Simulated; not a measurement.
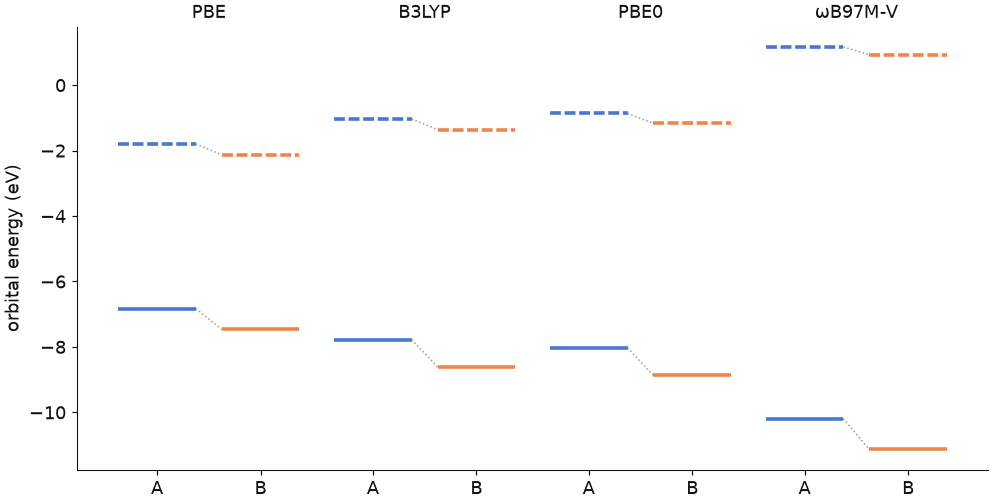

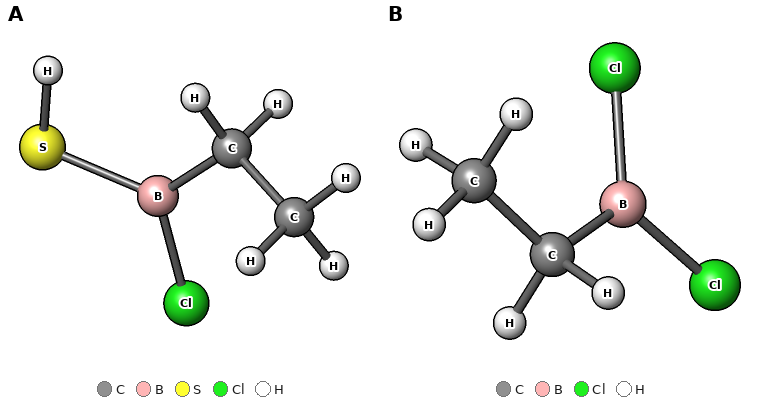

One change: A, C₂H₆BClS (SMILES CCB(S)Cl), becomes B, C₂H₅BCl₂ (SMILES CCB(Cl)Cl). SH on B is replaced by Cl. HOMO (solid) and LUMO (dashed) computed in def2-TZVPP at PBE0-D4/def2-TZVP geometries, both minima by their frequencies, gas phase. Empty levels above zero depend strongly on the basis.

What does the change do to HOMO and LUMO?

PBE: the HOMO falls by 0.64 eV, the LUMO falls by 0.34 eV, and the separation goes from 5.03 to 5.33 eV. B3LYP: the HOMO falls by 0.84 eV, the LUMO falls by 0.32 eV, and the separation goes from 6.73 to 7.26 eV. PBE0: the HOMO falls by 0.84 eV, the LUMO falls by 0.31 eV, and the separation goes from 7.17 to 7.70 eV. ωB97M-V: the HOMO falls by 0.94 eV, the LUMO falls by 0.24 eV, and the separation goes from 11.36 to 12.06 eV.

Do the functionals agree on the effect?

They agree on the direction for both levels; the HOMO shift lies between −0.94 and −0.64 eV and the LUMO shift between −0.34 and −0.24 eV, while the separations themselves differ by up to 6.7 eV between functionals.

Known limits of this run: one conformer of each flexible molecule.
